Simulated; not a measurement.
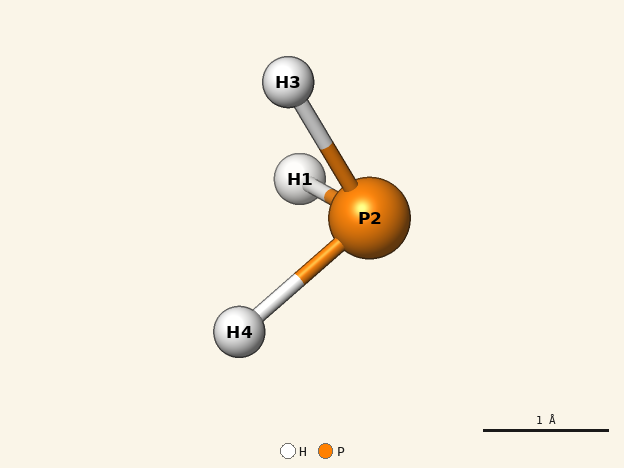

The atoms are numbered. The computed structure is the end point of a PBE0-D4/def2-TZVP optimisation.

List the bonds and their lengths.

```tsv
bond	length (Å)
H1–P2	1.420
P2–H3	1.420
P2–H4	1.420
```

The PBE0-D4/def2-TZVP relaxation behind this (4 atoms in its input) needed 0.65 s on 8 threads of Arm Neoverse V2. The host was shared with other jobs. The program was a development build.
